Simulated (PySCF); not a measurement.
# CoF₆ (-2): ligand-field states

What do calculations give for the ligand-field states of CoF₆ (-2)?

Computed with PySCF 2.14.0 and routines of our own; the level stands in each step. Atoms count from 0.

## 1. The starting structure

7 atoms, charge -2, states of the metal's open shell are computed; geometry from: model geometry, bond lengths from ionic radii.

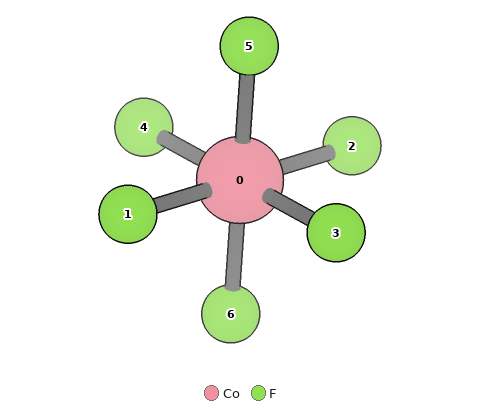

The starting geometry (cobalt pink, fluorine green); sticks join atoms by distance alone.

## 2. Ligand-field states: state-averaged CASSCF in water

What the job is given:

```
{"job": {"kind": "lf", "basis": {"metal": "x2c-TZVPall", "ligand": "x2c-SVPall"}, "nevpt": true, "solvent": "water"}, "charge": -2, "metal": "Co", "open_shell": "d5"}
Co     0.000000     0.000000     0.000000
F      0.000000     0.000000     1.830000
F      0.000000     0.000000    -1.830000
F      1.830000     0.000000     0.000000
F     -1.830000     0.000000     0.000000
F      0.000000     1.830000     0.000000
F     -0.000000    -1.830000     0.000000
```

Method: state-averaged CASSCF of the metal d shell, SC-NEVPT2 on the averaged canonical orbitals, state-interaction spin-orbit coupling.

Run with:

```
$ OMP_NUM_THREADS=1 python lf_run.py task.json out
```

One launch serves the whole session: the jobs run in the order shown.

Standard output:

```text
basis functions 132, electrons 83, active (5e, 5o)
stage 1: DIIS on the effective Fock matrix, level shift 0.30
cycle   1  E = -1981.8126420943  dE = -1.982e+03  max|g| = 3.744e+00
cycle   2  E = -1987.3592394243  dE = -5.547e+00  max|g| = 1.495e+00
cycle   3  E = -1988.4965361181  dE = -1.137e+00  max|g| = 2.535e-01
cycle   4  E = -1988.5588337293  dE = -6.230e-02  max|g| = 8.717e-02
cycle   5  E = -1988.5642009098  dE = -5.367e-03  max|g| = 3.168e-02
cycle   6  E = -1988.5496588432  dE =  1.454e-02  max|g| = 1.118e-01
cycle   7  E = -1988.2402106077  dE =  3.094e-01  max|g| = 5.757e-01
cycle   8  E = -1986.9195785030  dE =  1.321e+00  max|g| = 1.114e+00
cycle   9  E = -1985.9693919093  dE =  9.502e-01  max|g| = 1.311e+00
cycle  10  E = -1985.8055533499  dE =  1.638e-01  max|g| = 1.766e+00
cycle  11  E = -1985.8618400370  dE = -5.629e-02  max|g| = 1.722e+00
cycle  12  E = -1985.8917359497  dE = -2.990e-02  max|g| = 1.825e+00
cycle  13  E = -1985.9933711239  dE = -1.016e-01  max|g| = 1.786e+00
cycle  14  E = -1986.0698762081  dE = -7.651e-02  max|g| = 1.752e+00
cycle  15  E = -1986.1633460181  dE = -9.347e-02  max|g| = 1.708e+00
stage 2: quasi-Newton rotations from the point of smallest gradient
cycle  18  E = -1988.5651374681  dE = -9.366e-04  max|g| = 1.426e-02
cycle  19  E = -1988.5654792985  dE = -3.418e-04  max|g| = 2.187e-03
cycle  20  E = -1988.5654955933  dE = -1.629e-05  max|g| = 1.226e-03
cycle  21  E = -1988.5654979073  dE = -2.314e-06  max|g| = 3.840e-04
cycle  22  E = -1988.5654981720  dE = -2.647e-07  max|g| = 9.303e-05
cycle  23  E = -1988.5654981881  dE = -1.614e-08  max|g| = 3.899e-05
cycle  24  E = -1988.5654981891  dE = -9.759e-10  max|g| = 1.280e-05
cycle  25  E = -1988.5654981892  dE = -5.093e-11  max|g| = 1.281e-06
converged average energy = -1988.5654981892

 mult deg   label        CASSCF/cm-1   NEVPT2/cm-1
   2   3   2T2g                0.0           0.0
   6   1   6A1g           -20849.7       10035.4
   4   3   4T1g            -3945.1       11384.2
   4   3   4T2g             3431.2       19016.4
   2   3   2T1g            10117.9       25352.1
   2   1   2A2g            11738.1       27233.8
   2   3   2T2g            14025.9       29684.6
   2   2   2Eg             16815.5       32639.6
   4   1   4A1g             8564.9       36324.1
   4   2   4Eg             10159.9       37069.7
   2   3   2T1g            22632.3       37319.8
   2   3   2T2g            24990.5       41904.5
   4   3   4T2g            16206.2       42195.1
   4   2   4Eg             17701.9       43442.2
   2   1   2A1g            30431.4       46078.5
   2   1   2A1g            21987.8       48407.9
   4   1   4A2g            28252.6       48705.3
   2   3   2T2g            27445.1       49256.3
   2   2   2Eg             25750.5       49292.8
   2   2   2Eg             33499.8       55613.8
   4   3   4T1g            28437.5       57119.6
   2   3   2T1g            33851.6       57658.5
   2   3   2T2g            35559.6       58143.9
   2   3   2T1g            36991.6       60051.8
   2   1   2A2g            36558.3       60564.5
   2   1   2A1g            42652.9       61030.9
   2   2   2Eg             44373.4       67251.4
   4   3   4T1g            39053.2       68026.4
   2   3   2T1g            46165.6       71143.9
   2   3   2T2g            46930.0       73894.4
   2   2   2Eg             59675.7       74112.3
   4   3   4T2g            45461.1       75856.6
   2   3   2T1g            49295.0       80240.4
   2   1   2A2g            52120.7       82804.4
   2   3   2T2g            61647.4       85360.9
   2   3   2T1g            66318.0       85971.5
   2   2   2Eg             62244.0       86911.7
   2   3   2T2g            63161.7       92615.1
   2   3   2T2g            71960.2       93421.3
   2   3   2T1g            84357.6       99513.6
   2   1   2A1g            75305.7       99675.8
   2   3   2T2g            96397.5      112276.1
   2   2   2Eg             99773.9      115425.3

spin-orbit levels / cm-1
      0.00  x2  2T2g 0.99
   1020.33  x4  2T2g 1.00
  10426.75  x4  6A1g 0.82 4T1g 0.17
  10435.84  x2  6A1g 0.83 4T1g 0.17
  12165.91  x4  4T1g 1.00
  12266.39  x2  4T1g 1.00
  12361.60  x4  4T1g 0.82 6A1g 0.17
  12400.15  x2  4T1g 0.83 6A1g 0.17
  19725.35  x2  4T2g 1.00
  19735.92  x4  4T2g 1.00
  19737.84  x2  4T2g 1.00
  19750.46  x4  4T2g 1.00
  25897.45  x4  2T1g 0.99
  26341.80  x2  2T1g 1.00
  27970.30  x2  2A2g 0.99
  30327.40  x2  2T2g 0.99
  30446.69  x4  2T2g 0.99
  33373.80  x4  2Eg 1.00
  36996.73  x4  4A1g 0.92 2T1g 0.08
  37767.69  x4  4Eg 0.82 2T1g 0.15
```

Run time: 14 s. Hardware: 1 thread of Arm Neoverse V1, shared host; peak memory 0.32 GiB.

Warnings kept with the result: strongly covalent, metal-shell active space is small for this complex.

From this job:

```
             quantity     value
spin-orbit constant ζ  533 cm⁻¹
```

Powder susceptibility:

```
T (K)  χT (cm³ K/mol)  μ(eff)
    2           0.500    2.00
    5           0.504    2.01
   10           0.510    2.02
   20           0.523    2.04
   30           0.535    2.07
   50           0.560    2.12
   75           0.591    2.17
  100           0.622    2.23
  150           0.684    2.34
  200           0.745    2.44
  250           0.803    2.53
  300           0.855    2.62
```

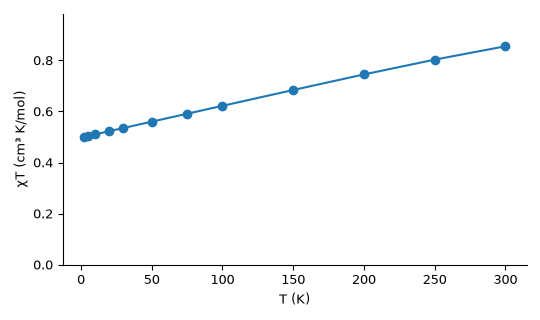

χT against temperature.

## 3. Ligand-field states: state-averaged CASSCF (axial bond length × 0.9) in water

What the job is given:

```
{"job": {"kind": "lf", "basis": {"metal": "x2c-TZVPall", "ligand": "x2c-SVPall"}, "nevpt": true, "solvent": "water", "reuse": true}, "charge": -2, "metal": "Co", "open_shell": "d5"}
Co     0.000000     0.000000     0.000000
F      0.000000     0.000000     1.647000
F      0.000000     0.000000    -1.647000
F      1.830000     0.000000     0.000000
F     -1.830000     0.000000     0.000000
F      0.000000     1.830000     0.000000
F     -0.000000    -1.830000     0.000000
```

With the program's defaults for keys left out, this is: state-averaged CASSCF of the metal d shell, SC-NEVPT2 on the averaged canonical orbitals, state-interaction spin-orbit coupling.

Standard output:

```text
basis functions 132, electrons 83, active (5e, 5o)
start from the orbitals of the previous structure
stage 1: DIIS on the effective Fock matrix, level shift 0.30
cycle   1  E = -1986.1720043025  dE = -1.986e+03  max|g| = 2.825e+00
cycle   2  E = -1988.0265840137  dE = -1.855e+00  max|g| = 6.835e-01
cycle   3  E = -1988.0257406935  dE =  8.433e-04  max|g| = 8.838e-01
cycle   4  E = -1988.4388701178  dE = -4.131e-01  max|g| = 2.444e-01
cycle   5  E = -1987.9595686155  dE =  4.793e-01  max|g| = 6.336e-01
cycle   6  E = -1987.0321605390  dE =  9.274e-01  max|g| = 1.244e+00
cycle   7  E = -1986.2735648407  dE =  7.586e-01  max|g| = 1.626e+00
cycle   8  E = -1985.6000620779  dE =  6.735e-01  max|g| = 1.890e+00
cycle   9  E = -1985.0642712691  dE =  5.358e-01  max|g| = 2.024e+00
cycle  10  E = -1984.7292430810  dE =  3.350e-01  max|g| = 2.192e+00
cycle  11  E = -1984.5760188447  dE =  1.532e-01  max|g| = 2.274e+00
cycle  12  E = -1984.4652407643  dE =  1.108e-01  max|g| = 2.325e+00
cycle  13  E = -1984.3766693919  dE =  8.857e-02  max|g| = 2.356e+00
cycle  14  E = -1984.2654877504  dE =  1.112e-01  max|g| = 2.390e+00
cycle  15  E = -1985.8138511502  dE = -1.548e+00  max|g| = 1.855e+00
stage 2: quasi-Newton rotations from the point of smallest gradient
cycle  18  E = -1988.5077568384  dE = -6.889e-02  max|g| = 9.743e-02
cycle  19  E = -1988.5124973409  dE = -4.741e-03  max|g| = 1.235e-01
cycle  20  E = -1988.5365350009  dE = -2.404e-02  max|g| = 2.719e-02
cycle  21  E = -1988.5383247766  dE = -1.790e-03  max|g| = 7.051e-03
cycle  22  E = -1988.5384452639  dE = -1.205e-04  max|g| = 4.039e-03
cycle  23  E = -1988.5384578818  dE = -1.262e-05  max|g| = 1.063e-03
cycle  24  E = -1988.5384596818  dE = -1.800e-06  max|g| = 3.077e-04
cycle  25  E = -1988.5384598366  dE = -1.548e-07  max|g| = 1.183e-04
cycle  26  E = -1988.5384598560  dE = -1.942e-08  max|g| = 2.523e-05
cycle  27  E = -1988.5384598574  dE = -1.408e-09  max|g| = 5.762e-06
converged average energy = -1988.5384598574

 mult deg   label        CASSCF/cm-1   NEVPT2/cm-1
   2   2   2Eg                 0.0           0.0
   2   1   2B2g             1352.6        3879.0
   4   2   4Eg             -3034.1       10250.8
   4   1   4B2g             2103.3       12122.9
   6   1   6A1g           -14262.6       12223.1
   4   1   4A2g             3133.8       15315.3
   2   2   2Eg             11595.1       24613.6
   4   2   4Eg             11450.8       26007.7
   2   1   2B1g            14412.4       28186.5
   2   1   2A2g            16623.9       28601.0
   2   2   2Eg             15576.3       28645.7
   2   1   2A1g            18890.6       29801.9
   2   1   2B2g            19725.3       30968.3
   2   1   2A2g            22116.4       31704.7
   2   1   2B1g            21278.8       34365.8
   4   1   4B1g            13680.9       34737.3
   2   1   2B2g            25455.0       35442.9
   4   1   4A1g            15331.1       38889.0
   4   1   4A1g            16845.2       39768.7
   4   2   4Eg             22349.0       43170.4
   4   1   4B2g            21776.2       44245.2
   4   1   4B1g            22634.0       44466.1
   4   1   4A1g            24014.2       45482.4
   2   2   2Eg             29117.0       46194.0
   2   2   2Eg             33019.3       46484.7
   2   1   2B1g            29587.4       47133.9
   2   2   2Eg             30699.9       47702.9
   2   1   2A1g            35227.0       50046.1
   2   1   2A1g            28319.2       50296.1
   2   1   2A1g            32386.4       51966.0
   2   1   2A2g            34631.0       52871.0
   2   1   2B2g            33027.4       53638.5
   2   1   2B1g            37091.8       54919.1
   2   1   2A1g            38482.9       55700.3
   2   2   2Eg             39099.4       56950.9
   4   1   4A2g            33904.2       58123.8
   4   1   4B1g            40490.1       58201.8
   4   2   4Eg             35764.4       59289.9
   2   1   2B2g            40796.7       59705.5
   2   1   2B1g            41636.5       60921.9
   2   1   2A1g            45369.6       61358.7
   2   2   2Eg             43053.1       61440.5
   2   2   2Eg             45855.1       64361.3
   2   1   2A2g            46962.2       67542.7
   4   1   4A2g            44594.5       69382.7
   4   2   4Eg             45715.7       70015.1
   2   1   2B1g            53256.7       71425.0
   2   1   2A1g            55075.8       72667.2
   2   2   2Eg             51136.1       73089.5
   2   1   2B2g            51835.1       73408.7
   2   1   2A2g            52806.9       74447.5
   2   1   2B1g            62594.4       76492.6
   2   2   2Eg             54396.3       76528.3
   4   2   4Eg             52575.8       78532.3
   2   1   2A2g            56731.6       81287.9
   2   2   2Eg             65576.7       81390.0
   2   2   2Eg             58493.3       83109.4
   2   1   2A1g            70479.9       83850.5
   2   1   2B1g            59369.2       85646.9
   2   1   2A1g            68423.4       87379.6

spin-orbit levels / cm-1
      0.00  x2  2Eg 0.98
    781.20  x2  2Eg 1.00
   4329.04  x2  2B2g 0.98
  10276.22  x2  4Eg 0.91 6A1g 0.08
  10510.69  x2  4Eg 0.92 6A1g 0.06
  10706.77  x2  4Eg 0.94 6A1g 0.05
  10930.80  x2  4Eg 0.99
  12592.47  x2  4B2g 0.85 6A1g 0.14
  12596.88  x2  4B2g 0.84 6A1g 0.15
  12704.19  x2  6A1g 0.77 4B2g 0.14 4Eg 0.06
  12774.34  x2  6A1g 0.82 4B2g 0.09 4Eg 0.07
  12906.13  x2  6A1g 0.87 4Eg 0.09 4B2g 0.04
  15866.85  x2  4A2g 0.97
  15879.55  x2  4A2g 0.97 6A1g 0.03
  24839.55  x2  2Eg 0.99
  25249.78  x2  2Eg 0.99
  26339.75  x2  4Eg 0.99
  26423.75  x2  4Eg 0.99
  26484.08  x2  4Eg 0.99
  26532.95  x2  4Eg 0.98
  28687.21  x2  2B1g 0.97
  28932.73  x2  2A2g 0.54 2Eg 0.44
  29110.68  x2  2Eg 0.98
  29205.80  x2  2Eg 0.55 2A2g 0.43
  30305.09  x2  2A1g 0.98
  31426.87  x2  2B2g 0.97
  32146.09  x2  2A2g 0.99
  34832.31  x2  2B1g 0.98
  35165.37  x2  4B1g 0.86 2B2g 0.12
  35233.86  x2  4B1g 1.00
```

Wall time 9.8 s (1 thread of Arm Neoverse V1, shared host); peak memory 0.33 GiB.

Warnings kept with the result: strongly covalent, metal-shell active space is small for this complex.

In short:

```
             quantity     value
spin-orbit constant ζ  534 cm⁻¹
```

Powder susceptibility:

```
T (K)  χT (cm³ K/mol)  μ(eff)
    2           0.745    2.44
   20           0.757    2.46
  100           0.807    2.54
  300           0.909    2.70
```

(Part 1 of 3 ends here.)
